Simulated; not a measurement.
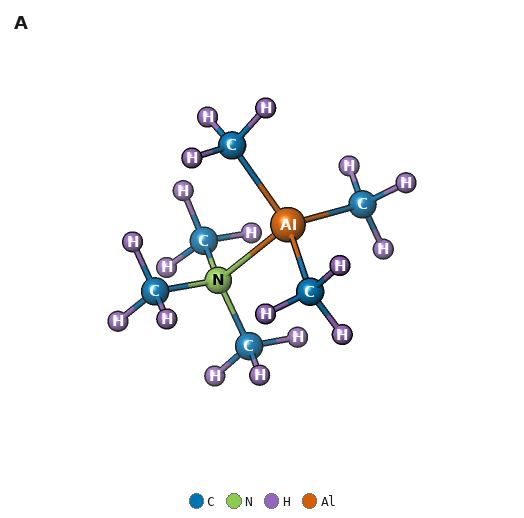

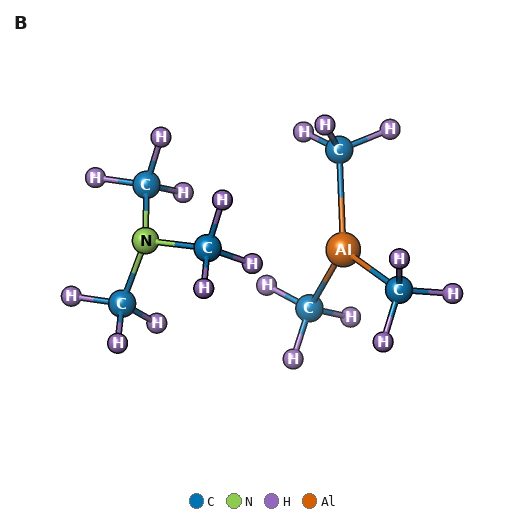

2 stationary structures of one formula. Geometries: PBE-D4/def2-SVP. Electronic energies: PBE-D4/def2-SVP, without zero-point energy. No frequency run is at hand to confirm each as a minimum. Each is one conformer, not always the lowest.

> Rank them by energy, lowest first.

A is lowest; B lies 24.1 kcal/mol above it.

Of two timed runs behind this, the shorter took 12 s of wall time and the longer 19 s, on one NVIDIA H100 GPU, with 11 threads of AMD EPYC 7R13. Shared hosts; development build.
